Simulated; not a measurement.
# Molecular dynamics, with input and output: C2H5AlFNO (part 1 of 3)

C2H5AlFNO, SMILES CN=[C](F)[AlH][OH], computed with RKS PBE0-D4/6-31G.

It belongs to a series of runs on one base structure; here: dynamics from the start. Figures and captions count atoms from 1; the log counts them from 0 in places.

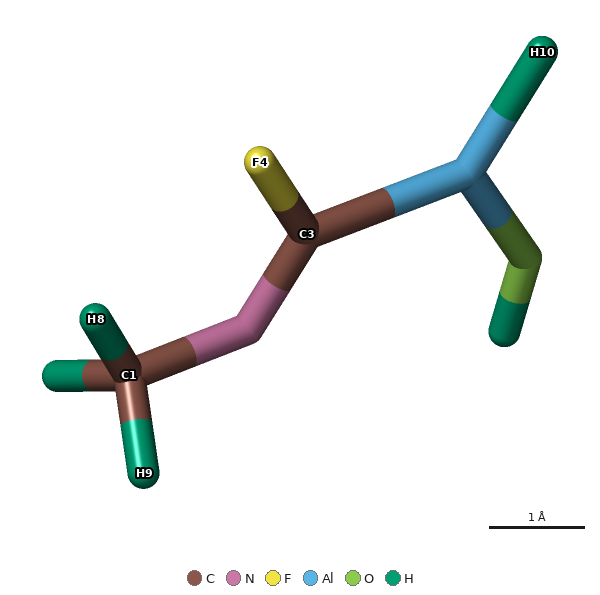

Figure 1. The structure as given in the input (stick view, seen at a tilt; atoms are numbered from 1 in the order of the input). Sticks mark near contacts.

### Input
```yaml
crystal:
  periodic: [false, false, false]
  atoms:
    - { symbol: C, position_ang: [-0.423264, -1.791627, 1.059644] }
    - { symbol: "N", position_ang: [-0.383321, -0.468914, 0.442044] }
    - { symbol: C, position_ang: [0.553972, -0.052104, -0.291244] }
    - { symbol: F, position_ang: [1.687548, -0.887478, -0.576766] }
    - { symbol: Al, position_ang: [0.592112, 1.746838, -1.121768] }
    - { symbol: O, position_ang: [-0.758255, 2.753508, -0.820016] }
    - { symbol: H, position_ang: [-0.506557, -1.661734, 2.142706] }
    - { symbol: H, position_ang: [0.449008, -2.410356, 0.830633] }
    - { symbol: H, position_ang: [-1.331678, -2.299663, 0.722823] }
    - { symbol: H, position_ang: [1.772873, 2.298462, -2.028234] }
    - { symbol: H, position_ang: [-1.587236, 2.716166, -0.339424] }
basis:
  gaussian: { orbitals: "6-31G" }
hamiltonian:
  xc: pbe0
  dispersion: d4
md:
  timestep: 0.25
  n_steps: 250
  ensemble: nve
  temperature: 1000.0
  initial_velocities: maxwell_boltzmann
  seed: 983760
  masses: [{ species: H, mass: 10.0 }]
scf:
  lower_state_search: "off"
```

Machine: 1 thread of Arm Neoverse N1, 24 GiB of memory available, shared host.

Launch command:
```bash
dft run input.yaml --threads 1 --pin off --max-ram 2048MiB --backend cpu --events-out ev --progress --plain --runs-dir out
```

### Output
```
Engine: dft, aarch64-unknown-linux-gnu
Functional definition: PBE0
  parameter a = 0.25
  parameter kappa = 0.804
  parameter beta = 0.06672455060314922
  exchange = (1 - a)*pbe_x(kappa = kappa, mu = beta*pi^2/3) + a*exact_x
  correlation = pbe_c(beta = beta)
these checks for a lower state are left out or cut short: stability, starts, cluster_reference, orbital_swaps, neighbouring_geometries, increment
929 factors; integrals over basis functions are off by at most 1.5e-4 eV
mean field evaluation 1: about -14983.1416 eV, gradient 6.5e1 eV
mean field evaluation 2: about -14955.9640 eV, gradient 1.3e2 eV
mean field evaluation 4: about -14991.2707 eV, gradient 6.3e0 eV
mean field evaluation 8: about -14991.3887 eV, gradient 6.9e-1 eV
mean field evaluation 16: about -14991.3898 eV, gradient 7.8e-6 eV
mean field -14991.38980957 eV, -550.9234139726 hartree, gradient 8.3e-6 eV, S^2 0.000000; 0 other end points of the search recorded, 0 dependent functions left out
the calculation of the forces begins
reference -14991.38984376 eV, -550.9234152292 hartree; 27, 27 occupied and 41, 41 virtual orbitals, 929 factors
md step     0: t =     0.00 fs  T =  1000.0 K  F+E_penalty+E_count = -14991.55979721 eV  E_kin = 1.163340 eV  conserved = -14990.39645722 eV  (15 SCF iters)
these checks for a lower state are left out or cut short: stability, starts, cluster_reference, orbital_swaps, neighbouring_geometries, increment
929 factors; integrals over basis functions are off by at most 1.5e-4 eV
mean field -14991.38738278 eV, -550.9233247897 hartree, gradient 4.9e-6 eV, S^2 0.000000; 0 other end points of the search recorded, 0 dependent functions left out
the calculation of the forces begins
reference -14991.38741696 eV, -550.9233260460 hartree; 27, 27 occupied and 41, 41 virtual orbitals, 929 factors
md step     1: t =     0.25 fs  T =   997.9 K  F+E_penalty+E_count = -14991.55739133 eV  E_kin = 1.160934 eV  conserved = -14990.39645702 eV  (15 SCF iters)
[... from here on the SCF iterations and repeated set-up lines of each step are left out, up to the last step ...]
md step     2: t =     0.50 fs  T =   992.0 K  F+E_penalty+E_count = -14991.55043645 eV  E_kin = 1.153985 eV  conserved = -14990.39645119 eV  (15 SCF iters)
md step     3: t =     0.75 fs  T =   982.2 K  F+E_penalty+E_count = -14991.53903617 eV  E_kin = 1.142596 eV  conserved = -14990.39644006 eV  (15 SCF iters)
md step     4: t =     1.00 fs  T =   968.7 K  F+E_penalty+E_count = -14991.52337913 eV  E_kin = 1.126955 eV  conserved = -14990.39642364 eV  (15 SCF iters)
md step     5: t =     1.25 fs  T =   951.9 K  F+E_penalty+E_count = -14991.50373808 eV  E_kin = 1.107336 eV  conserved = -14990.39640203 eV  (15 SCF iters)
md step     6: t =     1.50 fs  T =   931.9 K  F+E_penalty+E_count = -14991.48046717 eV  E_kin = 1.084091 eV  conserved = -14990.39637573 eV  (16 SCF iters)
md step     7: t =     1.75 fs  T =   909.2 K  F+E_penalty+E_count = -14991.45399603 eV  E_kin = 1.057651 eV  conserved = -14990.39634471 eV  (15 SCF iters)
md step     8: t =     2.00 fs  T =   884.1 K  F+E_penalty+E_count = -14991.42482451 eV  E_kin = 1.028514 eV  conserved = -14990.39631031 eV  (15 SCF iters)
md step     9: t =     2.25 fs  T =   857.2 K  F+E_penalty+E_count = -14991.39351074 eV  E_kin = 0.997238 eV  conserved = -14990.39627274 eV  (15 SCF iters)
md step    10: t =     2.50 fs  T =   829.0 K  F+E_penalty+E_count = -14991.36066110 eV  E_kin = 0.964428 eV  conserved = -14990.39623295 eV  (15 SCF iters)
md step    11: t =     2.75 fs  T =   800.0 K  F+E_penalty+E_count = -14991.32691541 eV  E_kin = 0.930723 eV  conserved = -14990.39619196 eV  (15 SCF iters)
md step    12: t =     3.00 fs  T =   770.9 K  F+E_penalty+E_count = -14991.29293069 eV  E_kin = 0.896780 eV  conserved = -14990.39615098 eV  (15 SCF iters)
md step    13: t =     3.25 fs  T =   742.0 K  F+E_penalty+E_count = -14991.25936291 eV  E_kin = 0.863252 eV  conserved = -14990.39611111 eV  (15 SCF iters)
md step    14: t =     3.50 fs  T =   714.1 K  F+E_penalty+E_count = -14991.22684806 eV  E_kin = 0.830774 eV  conserved = -14990.39607366 eV  (15 SCF iters)
md step    15: t =     3.75 fs  T =   687.6 K  F+E_penalty+E_count = -14991.19598239 eV  E_kin = 0.799943 eV  conserved = -14990.39603983 eV  (15 SCF iters)
md step    16: t =     4.00 fs  T =   663.0 K  F+E_penalty+E_count = -14991.16730352 eV  E_kin = 0.771293 eV  conserved = -14990.39601075 eV  (15 SCF iters)
md step    17: t =     4.25 fs  T =   640.6 K  F+E_penalty+E_count = -14991.14127291 eV  E_kin = 0.745286 eV  conserved = -14990.39598738 eV  (15 SCF iters)
md step    18: t =     4.50 fs  T =   620.9 K  F+E_penalty+E_count = -14991.11826087 eV  E_kin = 0.722291 eV  conserved = -14990.39597037 eV  (15 SCF iters)
md step    19: t =     4.75 fs  T =   603.9 K  F+E_penalty+E_count = -14991.09853534 eV  E_kin = 0.702575 eV  conserved = -14990.39596025 eV  (15 SCF iters)
md step    20: t =     5.00 fs  T =   589.9 K  F+E_penalty+E_count = -14991.08225429 eV  E_kin = 0.686297 eV  conserved = -14990.39595728 eV  (15 SCF iters)
md step    21: t =     5.25 fs  T =   578.9 K  F+E_penalty+E_count = -14991.06946290 eV  E_kin = 0.673502 eV  conserved = -14990.39596128 eV  (15 SCF iters)
md step    22: t =     5.50 fs  T =   570.9 K  F+E_penalty+E_count = -14991.06009546 eV  E_kin = 0.664124 eV  conserved = -14990.39597173 eV  (15 SCF iters)
md step    23: t =     5.75 fs  T =   565.6 K  F+E_penalty+E_count = -14991.05398217 eV  E_kin = 0.657994 eV  conserved = -14990.39598813 eV  (15 SCF iters)
md step    24: t =     6.00 fs  T =   562.9 K  F+E_penalty+E_count = -14991.05085917 eV  E_kin = 0.654850 eV  conserved = -14990.39600965 eV  (15 SCF iters)
md step    25: t =     6.25 fs  T =   562.5 K  F+E_penalty+E_count = -14991.05038213 eV  E_kin = 0.654347 eV  conserved = -14990.39603496 eV  (15 SCF iters)
md step    26: t =     6.50 fs  T =   564.0 K  F+E_penalty+E_count = -14991.05214310 eV  E_kin = 0.656080 eV  conserved = -14990.39606313 eV  (15 SCF iters)
md step    27: t =     6.75 fs  T =   567.0 K  F+E_penalty+E_count = -14991.05568742 eV  E_kin = 0.659594 eV  conserved = -14990.39609297 eV  (15 SCF iters)
md step    28: t =     7.00 fs  T =   571.1 K  F+E_penalty+E_count = -14991.06053182 eV  E_kin = 0.664408 eV  conserved = -14990.39612338 eV  (15 SCF iters)
md step    29: t =     7.25 fs  T =   576.0 K  F+E_penalty+E_count = -14991.06618189 eV  E_kin = 0.670029 eV  conserved = -14990.39615338 eV  (15 SCF iters)
md step    30: t =     7.50 fs  T =   581.1 K  F+E_penalty+E_count = -14991.07214814 eV  E_kin = 0.675966 eV  conserved = -14990.39618205 eV  (15 SCF iters)
md step    31: t =     7.75 fs  T =   586.0 K  F+E_penalty+E_count = -14991.07796043 eV  E_kin = 0.681752 eV  conserved = -14990.39620861 eV  (16 SCF iters)
md step    32: t =     8.00 fs  T =   590.5 K  F+E_penalty+E_count = -14991.08318035 eV  E_kin = 0.686948 eV  conserved = -14990.39623250 eV  (16 SCF iters)
md step    33: t =     8.25 fs  T =   594.1 K  F+E_penalty+E_count = -14991.08741112 eV  E_kin = 0.691158 eV  conserved = -14990.39625332 eV  (16 SCF iters)
md step    34: t =     8.50 fs  T =   596.6 K  F+E_penalty+E_count = -14991.09030522 eV  E_kin = 0.694035 eV  conserved = -14990.39627064 eV  (16 SCF iters)
md step    35: t =     8.75 fs  T =   597.7 K  F+E_penalty+E_count = -14991.09157023 eV  E_kin = 0.695286 eV  conserved = -14990.39628428 eV  (16 SCF iters)
md step    36: t =     9.00 fs  T =   597.1 K  F+E_penalty+E_count = -14991.09097252 eV  E_kin = 0.694678 eV  conserved = -14990.39629410 eV  (16 SCF iters)
md step    37: t =     9.25 fs  T =   594.9 K  F+E_penalty+E_count = -14991.08833963 eV  E_kin = 0.692039 eV  conserved = -14990.39630021 eV  (16 SCF iters)
md step    38: t =     9.50 fs  T =   590.8 K  F+E_penalty+E_count = -14991.08356071 eV  E_kin = 0.687258 eV  conserved = -14990.39630247 eV  (16 SCF iters)
md step    39: t =     9.75 fs  T =   584.8 K  F+E_penalty+E_count = -14991.07658701 eV  E_kin = 0.680286 eV  conserved = -14990.39630101 eV  (16 SCF iters)
md step    40: t =    10.00 fs  T =   576.9 K  F+E_penalty+E_count = -14991.06743059 eV  E_kin = 0.671135 eV  conserved = -14990.39629591 eV  (16 SCF iters)
md step    41: t =    10.25 fs  T =   567.2 K  F+E_penalty+E_count = -14991.05616286 eV  E_kin = 0.659876 eV  conserved = -14990.39628727 eV  (16 SCF iters)
md step    42: t =    10.50 fs  T =   555.8 K  F+E_penalty+E_count = -14991.04291255 eV  E_kin = 0.646637 eV  conserved = -14990.39627536 eV  (16 SCF iters)
md step    43: t =    10.75 fs  T =   542.9 K  F+E_penalty+E_count = -14991.02786295 eV  E_kin = 0.631602 eV  conserved = -14990.39626063 eV  (15 SCF iters)
md step    44: t =    11.00 fs  T =   528.7 K  F+E_penalty+E_count = -14991.01124769 eV  E_kin = 0.615005 eV  conserved = -14990.39624283 eV  (15 SCF iters)
md step    45: t =    11.25 fs  T =   513.3 K  F+E_penalty+E_count = -14990.99334808 eV  E_kin = 0.597126 eV  conserved = -14990.39622255 eV  (15 SCF iters)
md step    46: t =    11.50 fs  T =   497.1 K  F+E_penalty+E_count = -14990.97448703 eV  E_kin = 0.578287 eV  conserved = -14990.39619999 eV  (15 SCF iters)
md step    47: t =    11.75 fs  T =   480.4 K  F+E_penalty+E_count = -14990.95502367 eV  E_kin = 0.558848 eV  conserved = -14990.39617564 eV  (15 SCF iters)
md step    48: t =    12.00 fs  T =   463.5 K  F+E_penalty+E_count = -14990.93534610 eV  E_kin = 0.539196 eV  conserved = -14990.39614983 eV  (15 SCF iters)
md step    49: t =    12.25 fs  T =   446.8 K  F+E_penalty+E_count = -14990.91586405 eV  E_kin = 0.519740 eV  conserved = -14990.39612360 eV  (14 SCF iters)
md step    50: t =    12.50 fs  T =   430.6 K  F+E_penalty+E_count = -14990.89699835 eV  E_kin = 0.500901 eV  conserved = -14990.39609718 eV  (14 SCF iters)
md step    51: t =    12.75 fs  T =   415.3 K  F+E_penalty+E_count = -14990.87917206 eV  E_kin = 0.483101 eV  conserved = -14990.39607122 eV  (14 SCF iters)
md step    52: t =    13.00 fs  T =   401.2 K  F+E_penalty+E_count = -14990.86279947 eV  E_kin = 0.466753 eV  conserved = -14990.39604658 eV  (15 SCF iters)
md step    53: t =    13.25 fs  T =   388.8 K  F+E_penalty+E_count = -14990.84827444 eV  E_kin = 0.452251 eV  conserved = -14990.39602391 eV  (15 SCF iters)
md step    54: t =    13.50 fs  T =   378.2 K  F+E_penalty+E_count = -14990.83595935 eV  E_kin = 0.439955 eV  conserved = -14990.39600391 eV  (15 SCF iters)
md step    55: t =    13.75 fs  T =   369.8 K  F+E_penalty+E_count = -14990.82617398 eV  E_kin = 0.430187 eV  conserved = -14990.39598721 eV  (15 SCF iters)
md step    56: t =    14.00 fs  T =   363.8 K  F+E_penalty+E_count = -14990.81918552 eV  E_kin = 0.423211 eV  conserved = -14990.39597436 eV  (14 SCF iters)
md step    57: t =    14.25 fs  T =   360.4 K  F+E_penalty+E_count = -14990.81519968 eV  E_kin = 0.419234 eV  conserved = -14990.39596581 eV  (14 SCF iters)
md step    58: t =    14.50 fs  T =   359.6 K  F+E_penalty+E_count = -14990.81435400 eV  E_kin = 0.418392 eV  conserved = -14990.39596212 eV  (15 SCF iters)
md step    59: t =    14.75 fs  T =   361.7 K  F+E_penalty+E_count = -14990.81671196 eV  E_kin = 0.420749 eV  conserved = -14990.39596294 eV  (14 SCF iters)
md step    60: t =    15.00 fs  T =   366.4 K  F+E_penalty+E_count = -14990.82226206 eV  E_kin = 0.426293 eV  conserved = -14990.39596858 eV  (14 SCF iters)
md step    61: t =    15.25 fs  T =   373.9 K  F+E_penalty+E_count = -14990.83091656 eV  E_kin = 0.434938 eV  conserved = -14990.39597871 eV  (15 SCF iters)
md step    62: t =    15.50 fs  T =   383.8 K  F+E_penalty+E_count = -14990.84251498 eV  E_kin = 0.446522 eV  conserved = -14990.39599330 eV  (15 SCF iters)
md step    63: t =    15.75 fs  T =   396.1 K  F+E_penalty+E_count = -14990.85682796 eV  E_kin = 0.460816 eV  conserved = -14990.39601166 eV  (15 SCF iters)
md step    64: t =    16.00 fs  T =   410.5 K  F+E_penalty+E_count = -14990.87356505 eV  E_kin = 0.477532 eV  conserved = -14990.39603325 eV  (15 SCF iters)
md step    65: t =    16.25 fs  T =   426.6 K  F+E_penalty+E_count = -14990.89238307 eV  E_kin = 0.496326 eV  conserved = -14990.39605750 eV  (15 SCF iters)
md step    66: t =    16.50 fs  T =   444.2 K  F+E_penalty+E_count = -14990.91289592 eV  E_kin = 0.516812 eV  conserved = -14990.39608381 eV  (15 SCF iters)
md step    67: t =    16.75 fs  T =   463.0 K  F+E_penalty+E_count = -14990.93468506 eV  E_kin = 0.538574 eV  conserved = -14990.39611143 eV  (15 SCF iters)
md step    68: t =    17.00 fs  T =   482.4 K  F+E_penalty+E_count = -14990.95731050 eV  E_kin = 0.561171 eV  conserved = -14990.39613970 eV  (16 SCF iters)
md step    69: t =    17.25 fs  T =   502.1 K  F+E_penalty+E_count = -14990.98032139 eV  E_kin = 0.584153 eV  conserved = -14990.39616798 eV  (16 SCF iters)
md step    70: t =    17.50 fs  T =   521.8 K  F+E_penalty+E_count = -14991.00326622 eV  E_kin = 0.607071 eV  conserved = -14990.39619569 eV  (16 SCF iters)
md step    71: t =    17.75 fs  T =   541.1 K  F+E_penalty+E_count = -14991.02570220 eV  E_kin = 0.629480 eV  conserved = -14990.39622240 eV  (15 SCF iters)
md step    72: t =    18.00 fs  T =   559.6 K  F+E_penalty+E_count = -14991.04720333 eV  E_kin = 0.650956 eV  conserved = -14990.39624759 eV  (15 SCF iters)
md step    73: t =    18.25 fs  T =   576.9 K  F+E_penalty+E_count = -14991.06736802 eV  E_kin = 0.671097 eV  conserved = -14990.39627090 eV  (15 SCF iters)
md step    74: t =    18.50 fs  T =   592.7 K  F+E_penalty+E_count = -14991.08582522 eV  E_kin = 0.689533 eV  conserved = -14990.39629216 eV  (15 SCF iters)
md step    75: t =    18.75 fs  T =   606.8 K  F+E_penalty+E_count = -14991.10223906 eV  E_kin = 0.705928 eV  conserved = -14990.39631079 eV  (15 SCF iters)
md step    76: t =    19.00 fs  T =   618.9 K  F+E_penalty+E_count = -14991.11631419 eV  E_kin = 0.719987 eV  conserved = -14990.39632688 eV  (15 SCF iters)
md step    77: t =    19.25 fs  T =   628.8 K  F+E_penalty+E_count = -14991.12779840 eV  E_kin = 0.731458 eV  conserved = -14990.39634024 eV  (15 SCF iters)
md step    78: t =    19.50 fs  T =   636.2 K  F+E_penalty+E_count = -14991.13648596 eV  E_kin = 0.740135 eV  conserved = -14990.39635070 eV  (15 SCF iters)
md step    79: t =    19.75 fs  T =   641.1 K  F+E_penalty+E_count = -14991.14222003 eV  E_kin = 0.745862 eV  conserved = -14990.39635803 eV  (15 SCF iters)
md step    80: t =    20.00 fs  T =   643.4 K  F+E_penalty+E_count = -14991.14489511 eV  E_kin = 0.748533 eV  conserved = -14990.39636209 eV  (15 SCF iters)
md step    81: t =    20.25 fs  T =   643.1 K  F+E_penalty+E_count = -14991.14445907 eV  E_kin = 0.748096 eV  conserved = -14990.39636289 eV  (15 SCF iters)
md step    82: t =    20.50 fs  T =   640.0 K  F+E_penalty+E_count = -14991.14091476 eV  E_kin = 0.744554 eV  conserved = -14990.39636033 eV  (15 SCF iters)
md step    83: t =    20.75 fs  T =   634.4 K  F+E_penalty+E_count = -14991.13432160 eV  E_kin = 0.737967 eV  conserved = -14990.39635424 eV  (15 SCF iters)
md step    84: t =    21.00 fs  T =   626.2 K  F+E_penalty+E_count = -14991.12479689 eV  E_kin = 0.728452 eV  conserved = -14990.39634450 eV  (15 SCF iters)
md step    85: t =    21.25 fs  T =   615.6 K  F+E_penalty+E_count = -14991.11251663 eV  E_kin = 0.716185 eV  conserved = -14990.39633119 eV  (15 SCF iters)
md step    86: t =    21.50 fs  T =   602.9 K  F+E_penalty+E_count = -14991.09771503 eV  E_kin = 0.701401 eV  conserved = -14990.39631429 eV  (15 SCF iters)
md step    87: t =    21.75 fs  T =   588.3 K  F+E_penalty+E_count = -14991.08068360 eV  E_kin = 0.684390 eV  conserved = -14990.39629395 eV  (15 SCF iters)
md step    88: t =    22.00 fs  T =   572.1 K  F+E_penalty+E_count = -14991.06176856 eV  E_kin = 0.665498 eV  conserved = -14990.39627050 eV  (15 SCF iters)
md step    89: t =    22.25 fs  T =   554.5 K  F+E_penalty+E_count = -14991.04136629 eV  E_kin = 0.645122 eV  conserved = -14990.39624418 eV  (15 SCF iters)
md step    90: t =    22.50 fs  T =   536.1 K  F+E_penalty+E_count = -14991.01991744 eV  E_kin = 0.623702 eV  conserved = -14990.39621543 eV  (15 SCF iters)
md step    91: t =    22.75 fs  T =   517.2 K  F+E_penalty+E_count = -14990.99789887 eV  E_kin = 0.601714 eV  conserved = -14990.39618504 eV  (15 SCF iters)
md step    92: t =    23.00 fs  T =   498.3 K  F+E_penalty+E_count = -14990.97581264 eV  E_kin = 0.579659 eV  conserved = -14990.39615362 eV  (15 SCF iters)
md step    93: t =    23.25 fs  T =   479.7 K  F+E_penalty+E_count = -14990.95417425 eV  E_kin = 0.558052 eV  conserved = -14990.39612217 eV  (15 SCF iters)
md step    94: t =    23.50 fs  T =   462.0 K  F+E_penalty+E_count = -14990.93349789 eV  E_kin = 0.537406 eV  conserved = -14990.39609156 eV  (15 SCF iters)
md step    95: t =    23.75 fs  T =   445.5 K  F+E_penalty+E_count = -14990.91428142 eV  E_kin = 0.518218 eV  conserved = -14990.39606294 eV  (15 SCF iters)
md step    96: t =    24.00 fs  T =   430.6 K  F+E_penalty+E_count = -14990.89698967 eV  E_kin = 0.500952 eV  conserved = -14990.39603727 eV  (15 SCF iters)
md step    97: t =    24.25 fs  T =   417.8 K  F+E_penalty+E_count = -14990.88203857 eV  E_kin = 0.486023 eV  conserved = -14990.39601554 eV  (15 SCF iters)
md step    98: t =    24.50 fs  T =   407.3 K  F+E_penalty+E_count = -14990.86977978 eV  E_kin = 0.473781 eV  conserved = -14990.39599864 eV  (14 SCF iters)
md step    99: t =    24.75 fs  T =   399.3 K  F+E_penalty+E_count = -14990.86048708 eV  E_kin = 0.464500 eV  conserved = -14990.39598728 eV  (15 SCF iters)
md step   100: t =    25.00 fs  T =   394.0 K  F+E_penalty+E_count = -14990.85434487 eV  E_kin = 0.458363 eV  conserved = -14990.39598141 eV  (15 SCF iters)
md step   101: t =    25.25 fs  T =   391.5 K  F+E_penalty+E_count = -14990.85144251 eV  E_kin = 0.455460 eV  conserved = -14990.39598238 eV  (15 SCF iters)
```

Run time: the PBE0-D4/6-31G dynamics run behind this (11 atoms in its input) needed 20 min of wall time on one thread of Arm Neoverse N1. The machine was shared, and the program was a development build.
